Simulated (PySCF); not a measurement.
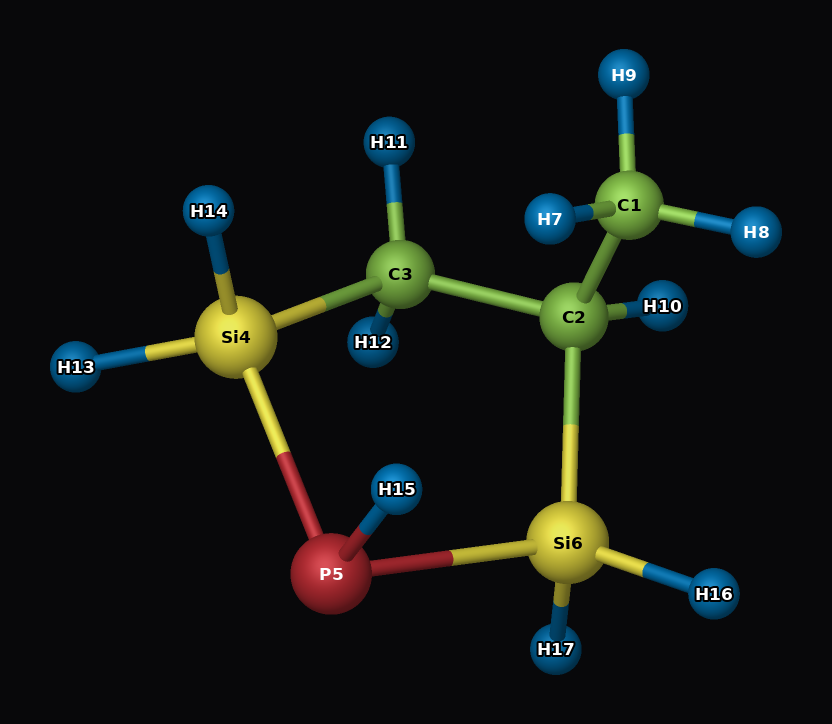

The computed structure is the end point of a PBE0-D3(BJ)/def2-SVP optimisation. No frequency run is at hand to confirm it as a minimum. Properties computed with B3LYP/pcJ-1 indirect spin-spin coupling, non-relativistic, gas phase (PySCF 2.14.0). Isotopes: 13C, 1H, 31P, 29Si.

Give the spin–spin coupling constants of these pairs, with the number of bonds between them: C2/Si4, C2/P5, Si4/H17, Si6/H12, Si6/H11.

```json
{"pair": "C2, Si4", "bonds apart": "2", "J (Hz)": "−2.8"}
{"pair": "C2, P5", "bonds apart": "2", "J (Hz)": "−4.0"}
{"pair": "Si4, H17", "bonds apart": "3", "J (Hz)": "1.1"}
{"pair": "Si6, H12", "bonds apart": "3", "J (Hz)": "−0.9"}
{"pair": "Si6, H11", "bonds apart": "3", "J (Hz)": "−22.8"}
```

The B3LYP/pcJ-1 indirect spin-spin coupling run behind this (17 atoms in its input) took 2.1 min of wall time on one thread (processor not recorded).
